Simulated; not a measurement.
# Simulated STM of 1T-NbSTe, 2 layers, AA, part 3 of 3

Wanted: filled- and empty-state images of 1T-NbSTe, 2 layers, AA.

Plane-wave DFT, PBE-D4, built-in PAW (the session's first sound run).

So far, work function, upper face (eV): step 3 (images and spectra, PBE D4) 5.23; step 4 (another functional: hamiltonian.xc = "r2scan") 5.33.

## 5. Another functional: hamiltonian.xc = "rpbe"

This step: plane-wave DFT, RPBE, built-in PAW; Tersoff-Hamann images, but for the change named below.

The geometry is kept and the functional is RPBE; other changes against the main runs: but for the change named below files and no dispersion term, which doesn't act on the electrons.

Input file input.yaml:

```yaml
crystal:
  lattice:
    - [3.4894424471, 0.0, 0.0]
    - [-1.7447212235, 3.0219458042, 0.0]
    - [0.0, 0.0, 26.6669422928]
  atoms:
    - { symbol: Te, position: [0.6666666667, 0.3333333333, 0.3187467054] }
    - { symbol: Nb, position: [0.0, 0.0, 0.3923230922] }
    - { symbol: S, position: [0.3333333333, 0.6666666667, 0.4457440253] }
    - { symbol: Te, position: [0.6666666667, 0.3333333333, 0.5544151312] }
    - { symbol: Nb, position: [0.0, 0.0, 0.6278675721] }
    - { symbol: S, position: [0.3333333333, 0.6666666667, 0.6812532946] }
kpoints:
  mp_grid: { grid: [18, 18, 1] }
hamiltonian:
  xc: rpbe
scf:
  occupations: { method: fermi_dirac, width: 0.05 }
  convergence: { dr2_threshold: 1.0e-09 }
  n_extra_bands: 13
efield:
  axis: 3
  dipole_correction: true
  ramp_position: 0.97
  ramp_width: 0.06
output:
  band_densities: [{ e_range: [-2.0, 0] }, { e_range: [0, 2.0] }]
  write_potential: true
  write_density: true
  volumetric_format: npy
```

Command:

```sh
$ dft run input.yaml --threads 4 --pin off --max-ram 6144MiB --backend cpu --events-out ev --progress --plain --runs-dir out
```

Numbers of over 12 decimals in the logs are rounded to 6 here.

Log:

```text
[...]
Crystal: 6 atoms, lattice volume = 281.200 Å³
Basis set: ecut = 420 eV, 5459 PW (Γ)
Bands: 48, of which v1, the nominal top of the filled ones, is band 35 counted from 1 (34 counted from 0)
Symmetry: 6 space group operations
[...]
k-points: 37 of 324 (time reversal used)
[...]
SCF iter   1: F=—  HF=-24911.359792 eV  |F-HF|=—  |Δ(HF+E_count)|=         —  Δρ=1.09e-2  dr2=1.14e1  ethr=1.77e-3  p=-0.112 e·Å  D=-7.20e-2 V/Å  ΔV_dip=1.92 eV  dr2_dipole=5.67e0  V_vac-E_F(+/−)=5.72/3.80 eV  ⟨swp⟩=8.5  Hψ=8226  notcnv=0  defer=68
[...]
SCF iter  10: F=-24911.162775 eV  HF=-24911.162775 eV  |F-HF|=3.17e-10  |Δ(HF+E_count)|=  3.27e-10  Δρ=1.95e-7  dr2=3.72e-10  ethr=1.43e-12  p=-0.052 e·Å  D=-3.37e-2 V/Å  ΔV_dip=0.90 eV  dr2_dipole=4.82e-11  V_vac-E_F(+/−)=5.14/4.24 eV  ⟨swp⟩=13.5  Hψ=7273  notcnv=0
SCF 1 converged in 10 iterations: F = -24911.162775 eV  dr2 = 3.72e-10
[...]
SCF converged after 10 iterations
Free energy (F): -24911.162775 eV
[...]
Internal energy: -24911.120354 eV  (E = F + TS)
E sigma→0 (E₀):  -24911.141565 eV
Entropy (-TS):   -0.042421 eV (-7.070 meV/atom)
Fermi energy:    3.095764 eV
Dipole field:    D = -0.033665 V/Å  (p = -0.052315 e·Å, saw-weighted, corrected)
Work function:   Φ+ = 5.1408 eV   Φ− = 4.2431 eV
[...]
--- Band table (eV; the first three rows and the last of 37) ---
  k-point 0: bands = [... 31 lower, 3.0940, 3.1102, 3.1102, 3.3485, 3.8156, 3.8156, 3.8304, 3.9583, ... 9 higher]
  k-point 1: bands = [... 31 lower, 2.8666, 2.9357, 2.9727, 3.2731, 3.4886, 3.9745, 4.0494, 4.0933, ... 9 higher]
  k-point 2: bands = [... 31 lower, 2.2358, 2.6569, 2.7208, 3.1885, 3.3238, 4.1407, 4.2368, 4.3434, ... 9 higher]
  k-point 36: bands = [... 31 lower, -0.0045, 0.2244, 0.2979, 3.7881, 4.0603, 4.2304, 4.2932, 4.3428, ... 9 higher]
--- Band densities, each state counted as filled ---
  window                                       electrons  max residual (eV)  cut levels
  e_range: [-2, 0]                              5.907407             5.4e-6           0
  e_range: [0, 2]                               9.123457             4.9e-4           0
```

It took 13 s on 4 threads of Arm Neoverse V2, shared host; peak memory 0.93 GiB; 52 s of CPU time.

This step gave:

```
energy at zero smearing        : -24911.1416 eV
work function, upper face      : 5.141 eV
work function, lower face      : 4.243 eV
dipole along the normal        : -0.05232 e·Å
decay constant at -2 V         : 1.353 Å⁻¹
decay constant at +2 V         : 1.084 Å⁻¹
step between the vacuum levels : 0.8977 eV
```

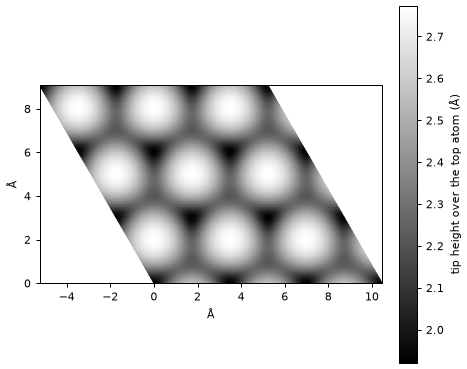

Tip height over the top atom over a1 and a2. Constant current at the density 2.401e-04 e/Å^3, sample bias -2 V. The cell is repeated, with its origin at the lower left corner.

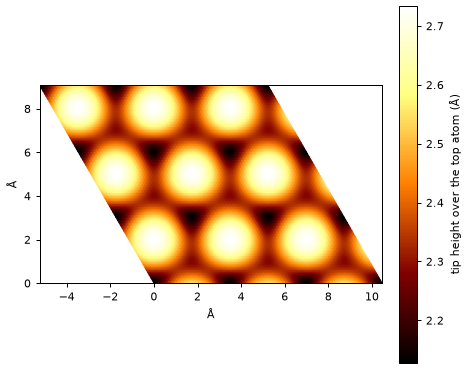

Tip height over the top atom over a1 and a2. Constant current at the density 7.588e-04 e/Å^3, sample bias +2 V. The cell is repeated, with its origin at the lower left corner.

The work function comes to 5.14 eV, -0.09 eV from the first level.

## 6. A changed input

This step: plane-wave DFT, PBE-D4, built-in PAW; Tersoff-Hamann images.

A run with a changed input: it repeats the earlier run that gave the images with kpoints.mp_grid.grid from [18, 18, 1] to [5, 5, 1]; its output block differs too.

Edit input.yaml of step 5 so:

```diff
@@ -13,5 +13,6 @@
 kpoints:
-  mp_grid: { grid: [18, 18, 1] }
+  mp_grid: { grid: [5, 5, 1] }
 hamiltonian:
-  xc: rpbe
+  xc: pbe
+  dispersion: d4
 scf:
```

Log:

```text
[...]
Crystal: 6 atoms, lattice volume = 281.200 Å³
Basis set: ecut = 420 eV, 5459 PW (Γ)
Bands: 48, of which v1, the nominal top of the filled ones, is band 35 counted from 1 (34 counted from 0)
Symmetry: 6 space group operations
[...]
k-points: 5 of 25 (time reversal used)
[...]
SCF iter   1: F=—  HF=-24875.142116 eV  |F-HF|=—  |Δ(HF+E_count)|=         —  Δρ=1.21e-2  dr2=1.31e1  ethr=1.77e-3  p=-0.112 e·Å  D=-7.20e-2 V/Å  ΔV_dip=1.92 eV  dr2_dipole=6.41e0  V_vac-E_F(+/−)=5.89/3.97 eV  ⟨swp⟩=8.8  Hψ=1136  notcnv=0  defer=13
[...]
SCF iter  13: F=-24874.897182 eV  HF=-24874.897182 eV  |F-HF|=2.66e-10  |Δ(HF+E_count)|=   1.90e-9  Δρ=2.76e-7  dr2=4.33e-10  ethr=1.43e-12  p=-0.055 e·Å  D=-3.57e-2 V/Å  ΔV_dip=0.95 eV  dr2_dipole=4.10e-14  V_vac-E_F(+/−)=5.28/4.33 eV  ⟨swp⟩=13.8  Hψ=1043  notcnv=0
SCF 1 converged in 13 iterations: F = -24874.897182 eV  dr2 = 4.33e-10
[...]
SCF converged after 13 iterations
Free energy (F): -24874.897182 eV
[...]
Internal energy: -24874.831547 eV  (E = F + TS)
E sigma→0 (E₀):  -24874.864364 eV
Entropy (-TS):   -0.065635 eV (-10.939 meV/atom)
Fermi energy:    2.989331 eV
Dipole field:    D = -0.035668 V/Å  (p = -0.055429 e·Å, saw-weighted, corrected)
Work function:   Φ+ = 5.2835 eV   Φ− = 4.3323 eV
[...]
--- Band table (eV; the first three rows and the last of 5) ---
  k-point 0: bands = [... 31 lower, 2.9994, 3.0190, 3.0190, 3.2651, 3.7144, 3.7144, 3.7493, 3.8605, ... 9 higher]
  k-point 1: bands = [... 31 lower, 1.4184, 2.2005, 2.2863, 2.8283, 2.9391, 3.9572, 4.4043, 4.4115, ... 9 higher]
  k-point 2: bands = [... 31 lower, 0.8056, 2.0131, 2.1635, 2.1871, 2.3193, 4.6135, 4.6637, 4.7256, ... 9 higher]
  k-point 4: bands = [... 31 lower, 0.1213, 0.4302, 0.5971, 3.0757, 3.4522, 4.3232, 4.5429, 4.7062, ... 9 higher]
--- Band densities, each state counted as filled ---
  window                                       electrons  max residual (eV)  cut levels
  e_range: [-2, 0]                              5.840000             5.3e-6           0
  e_range: [0, 2]                               9.440000             1.2e-4           0
```

Wall time 2.3 s (4 threads); peak memory 0.61 GiB.

| quantity | this run | earlier run | difference |
| --- | --- | --- | --- |
| work function, upper face (eV) | 5.283 | 5.227 | 0.057 |
| work function, lower face (eV) | 4.332 | 4.357 | -0.024 |
| dipole along the normal (e·Å) | -0.05543 | -0.05070 | -0.0047 |
| decay constant at -2 V (Å⁻¹) | 1.312 | 1.365 | -0.053 |
| corrugation at -2 V, setpoint from 2.5 Å (Å) | 0.8172 | 0.8323 | -0.015 |
| decay constant at +2 V (Å⁻¹) | 1.126 | 1.098 | 0.028 |
| corrugation at +2 V, setpoint from 2.5 Å (Å) | 0.6401 | 0.5929 | 0.047 |

What moves beyond 0.01 in its unit (for the dipole 0.5 % and 5e-5 e·Å, for corrugations under 0.1 Å a tenth of their size): dipole along the normal (-0.00473 e·Å), work function, upper face (+0.0567 eV), decay constant at -2 V (-0.0525 Å⁻¹), corrugation at +2 V, setpoint from 2.5 Å (+0.0472 Å) and decay constant at +2 V (+0.0281 Å⁻¹), among others.

The change shows in the results, which are not taken further.

## 7. A changed input

An input spoilt on purpose, to show how the run answers: it repeats the earlier run that gave the images with efield.ramp_position from 0.97 to 0.475, and scf.max_iter set to 60; its output block differs too.

Edit input.yaml of step 6 so:

```diff
@@ -13,3 +13,3 @@
 kpoints:
-  mp_grid: { grid: [5, 5, 1] }
+  mp_grid: { grid: [18, 18, 1] }
 hamiltonian:
@@ -21,2 +21,3 @@
   n_extra_bands: 13
+  max_iter: 60
 efield:
@@ -24,3 +25,3 @@
   dipole_correction: true
-  ramp_position: 0.97
+  ramp_position: 0.475
   ramp_width: 0.06
```

Log:

```text
[...]
Crystal: 6 atoms, lattice volume = 281.200 Å³
Basis set: ecut = 420 eV, 5459 PW (Γ)
Bands: 48, of which v1, the nominal top of the filled ones, is band 35 counted from 1 (34 counted from 0)
Symmetry: 6 space group operations
[...]
k-points: 37 of 324 (time reversal used)
[...]
SCF iter   1: F=—  HF=-28662.546126 eV  |F-HF|=—  |Δ(HF+E_count)|=         —  Δρ=7.30e-1  dr2=3.47e4  ethr=1.77e-3  p=-10.833 e·Å  D=-6.97e0 V/Å  ΔV_dip=185.90 eV  dr2_dipole=1.70e5  V_vac-E_F(+/−)=129.81/-32.86 eV  ⟨swp⟩=41.2  Hψ=38653  notcnv=0  defer=238
[...]
SCF iter   4: F=—  HF=-75903.157830 eV  |F-HF|=—  |Δ(HF+E_count)|=    5.06e4  Δρ=8.74e-1  dr2=4.86e4  ethr=1.77e-3  p=85.669 e·Å  D=5.51e1 V/Å  ΔV_dip=-1470.08 eV  dr2_dipole=2.03e5  V_vac-E_F(+/−)=-18.00/1457.56 eV  ⟨swp⟩=46.0  Hψ=56824  notcnv=107  defer=425
WARN: SCF iteration 4: the Harris–Foulkes energy stands at -7.5903e4 eV, against -28662.5461 eV at iteration 1 (that of least residual so far), and has stood under the runaway watch's bar for 3 iterations running; the SCF is not ended for it (`scf.max_iter` in the input reference has the rule and what to try)
SCF iter   5: F=—  HF=-38264.733121 eV  |F-HF|=—  |Δ(HF+E_count)|=    3.76e4  Δρ=6.88e-1  dr2=4.21e4  ethr=1.77e-3  p=25.793 e·Å  D=1.66e1 V/Å  ΔV_dip=-442.61 eV  dr2_dipole=1.65e5  V_vac-E_F(+/−)=-13.25/441.30 eV  ⟨swp⟩=33.8  Hψ=33848  notcnv=3  defer=388
[...]
SCF iter  44: F=-24871.639192 eV  HF=-24871.639192 eV  |F-HF|=3.57e-10  |Δ(HF+E_count)|=   4.24e-9  Δρ=2.56e-7  dr2=1.99e-10  ethr=1.43e-12  p=-0.953 e·Å  D=-6.13e-1 V/Å  ΔV_dip=16.35 eV  dr2_dipole=4.86e-12  V_vac-E_F(+/−)=-4.67/-2.76 eV  ⟨swp⟩=19.4  Hψ=11926  notcnv=0
WARN: efield: at this solve's end the planar-averaged density reaches 1.46e0 e/Å³ inside the ramp window [0.4375, 0.5725] (bound 1e-5 e/Å³); the window's nearer edge stands 0.00 Å from this solve's nearest atom along the axis. Its work functions, free energy, forces, stress, dipole, levels and responses can be off, and this figure does not tell by how much. The cell may have no vacuum along `efield.axis`. A short vacuum, a low `basis.ecutwfc` or `basis.ecutrho_ratio` and negative occupations (`scf.occupations.method`) can put density there. See the manual's quickstart, § The vacuum guard
SCF 1 converged in 44 iterations: F = -24871.639192 eV  dr2 = 1.99e-10
[...]
SCF converged after 44 iterations
Free energy (F): -24871.639192 eV
[...]
Internal energy: -24871.603787 eV  (E = F + TS)
E sigma→0 (E₀):  -24871.621490 eV
Entropy (-TS):   -0.035405 eV (-5.901 meV/atom)
Fermi energy:    2.993805 eV
Dipole field:    D = -0.613016 V/Å  (p = -0.952635 e·Å, saw-weighted, corrected)
Work function:   Φ+ = -4.6732 eV (in doubt: plateau slope 1.8e1 eV/Å)   Φ− = -2.7639 eV (in doubt: plateau slope 1.2e1 eV/Å)
[...]
Vacuum region:   at the solve's end the planar-averaged density reaches 1.46e0 e/Å³ inside the ramp window [0.4375, 0.5725] (bound 1e-5 e/Å³)
[...]
--- Band table (eV; the first three rows and the last of 37) ---
  k-point 0: bands = [... 31 lower, 2.9225, 3.0278, 3.0278, 3.2384, 3.2945, 3.2945, 3.9379, 3.9379, ... 9 higher]
  k-point 1: bands = [... 31 lower, 2.6671, 2.8017, 2.8897, 3.1068, 3.4545, 3.5354, 3.7416, 4.0680, ... 9 higher]
  k-point 2: bands = [... 31 lower, 2.1602, 2.3110, 2.6249, 3.0291, 3.3469, 3.8206, 3.8423, 4.3043, ... 9 higher]
  k-point 36: bands = [... 31 lower, 0.0921, 0.1556, 0.2695, 3.4511, 3.9715, 3.9965, 4.1048, 4.2170, ... 9 higher]
--- Band densities, each state counted as filled ---
  window                                       electrons  max residual (eV)  cut levels
  e_range: [-2, 0]                              5.530864             4.5e-6           0
  e_range: [0, 2]                               9.956790             3.5e-4           0
```

Run time: 3.1 min. Hardware: 4 threads; peak memory 0.96 GiB.

| quantity | this run | earlier run | difference |
| --- | --- | --- | --- |
| work function, upper face (eV) | -4.673 | 5.227 | -9.9 |
| work function, lower face (eV) | -2.764 | 4.357 | -7.1 |
| dipole along the normal (e·Å) | -0.9526 | -0.05070 | -0.90 |

What moves beyond 0.01 in its unit (for the dipole 0.5 % and 5e-5 e·Å): dipole along the normal (-0.902 e·Å), work function, upper face (-9.9 eV) and work function, lower face (-7.12 eV).

With the ramp this near the atoms the program warns of density in it; these numbers are not the system's.

## 8. What came out

| Property | Result |
| --- | --- |
| work function | 5.23 eV |
| filled states, sample bias -0.8 V, setpoint the mean density at 2.5 Å | corrugation 0.95 Å, highest over S |
| filled states, sample bias -0.8 V, setpoint the mean density at 4 Å | corrugation 0.32 Å, highest over S |
| filled states, sample bias -2 V, setpoint the mean density at 2.5 Å | corrugation 0.83 Å, highest over S |
| filled states, sample bias -2 V, setpoint the mean density at 4 Å | corrugation 0.29 Å, highest over S |
| filled states, sample bias -3 V, setpoint the mean density at 2.5 Å | corrugation 0.80 Å, highest over S |
| filled states, sample bias -3 V, setpoint the mean density at 4 Å | corrugation 0.31 Å, highest over S |
| empty states, sample bias +0.8 V, setpoint the mean density at 2.5 Å | corrugation 0.74 Å, highest over S |
| empty states, sample bias +0.8 V, setpoint the mean density at 4 Å | corrugation 0.15 Å, highest over S |
| empty states, sample bias +2 V, setpoint the mean density at 2.5 Å | corrugation 0.59 Å, highest over S |
| empty states, sample bias +2 V, setpoint the mean density at 4 Å | corrugation 0.12 Å, highest over S |
| empty states, sample bias +3 V, setpoint the mean density at 2.5 Å | corrugation 0.43 Å, highest over S |
| empty states, sample bias +3 V, setpoint the mean density at 4 Å | corrugation 0.068 Å, highest over S |

In words: The bright spots lie over S in the filled states and over S in the empty states, with corrugations from 0.068 to 0.95 Å. Between 3 and 5 Å the density falls as exp(−2κz) with κ from 0.99 to 1.41 Å⁻¹, so the current drops by a factor of 7.2 to 17 per ångström. The Tersoff-Hamann model takes an s-wave tip and leaves out forces between tip and sample. Images nearer than 3 Å are at the edge of what it can describe. The first relaxation ran with spin and lost its moment, and the later runs have none; other magnetic states were not tried. Spin-orbit coupling is left out, which matters for the bands of elements this heavy.

[Logs are printed without paths, hosts, clocks, repeated set-up lines and the standing remarks that a program may print on its own settings, such as how far it seeks lower states.]

[Hosts, paths, dates, database ids (printed as entryN), source tags and the programs' standing remarks are cut or masked in the printed files.]
